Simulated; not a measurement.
## Abstraction of Cl: SiCl4 + CF3 → SiCl3 + CClF3

Species: SiCl4 (silicon tetrachloride) `Cl[Si](Cl)(Cl)Cl`, singlet; CF3 (trifluoromethyl radical) `F[C](F)F`, doublet; SiCl3 `Cl[Si](Cl)Cl`, doublet; CClF3 `FC(F)(F)Cl`, singlet. A radical takes Cl: the energy is the difference in strength between the Si–Cl bond broken and the C–Cl bond made.

Shapes, held fixed at every level: PBE0-D4/def2-TZVP. Programs: an electronic-structure code. The zero-point and thermal change to 298 K, harmonic and unscaled (PBE0-D4/def2-TZVP), is +0.4 kJ/mol.

```json
{"level": "HF/def2-TZVPP", "kind": "Hartree–Fock", "ΔH(298 K) (kJ/mol)": "+121.0", "less CCSD(T)/CBS estimate": "+23.5"}
{"level": "r2SCAN-D4/def2-TZVPP", "kind": "meta-GGA", "ΔH(298 K) (kJ/mol)": "+91.9", "less CCSD(T)/CBS estimate": "-5.6"}
{"level": "BHLYP-D4/def2-TZVPP", "kind": "global hybrid", "ΔH(298 K) (kJ/mol)": "+107.7", "less CCSD(T)/CBS estimate": "+10.2"}
{"level": "r2SCAN0-D4/def2-TZVPP", "kind": "global hybrid", "ΔH(298 K) (kJ/mol)": "+99.6", "less CCSD(T)/CBS estimate": "+2.1"}
{"level": "wB97M-V/def2-TZVPP", "kind": "range-separated hybrid", "ΔH(298 K) (kJ/mol)": "+93.6", "less CCSD(T)/CBS estimate": "-3.9"}
{"level": "CCSD(T)/def2-TZVPP", "kind": "coupled cluster or CI", "ΔH(298 K) (kJ/mol)": "+94.8", "less CCSD(T)/CBS estimate": "-2.7"}
{"level": "CCSD/def2-TZVPP", "kind": "coupled cluster or CI", "ΔH(298 K) (kJ/mol)": "+98.4", "less CCSD(T)/CBS estimate": "+0.9"}
{"level": "CCSD(T)/CBS estimate", "kind": "coupled cluster or CI", "ΔH(298 K) (kJ/mol)": "+97.5", "less CCSD(T)/CBS estimate": "0.0"}
```

The highest level, CCSD(T)/CBS estimate, gives ΔH(298 K) = +97.5 kJ/mol; the levels span +91.9 to +121.0. The column of differences is taken from that level and isn't an error. No measured value is set beside it here. Open shells run unrestricted. The CBS estimate extrapolates MP2 from def2-TZVPP and def2-QZVPP and adds CCSD(T) − MP2 in the triple-zeta set, cores frozen.

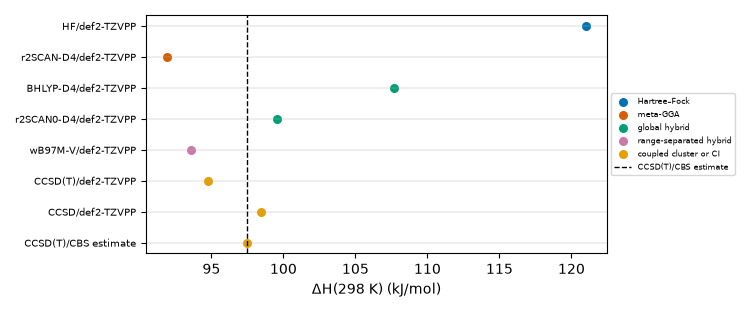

The values of the table, level by level.

Wall times with 4 to 5 atoms in the input, where recorded: BHLYP-D4/def2-TZVPP single point (4 runs), 1.6 to 4.3 s each; r2SCAN-D4/def2-TZVPP single point (4 runs), 2.2 to 6.5 s each; r2SCAN0-D4/def2-TZVPP single point (4 runs), 2.2 to 7 s each; wB97M-V/def2-TZVPP single point (4 runs), 4.6 to 12 s each; CCSD(T)/def2-TZVPP single point (4 runs), 14 to 65 s each; PBE0-D4/def2-TZVP vibrational analysis (4 runs), 20 to 97 s each. They ran on 2 threads (processor not recorded). This isn't a like-for-like benchmark. The program was a development build.
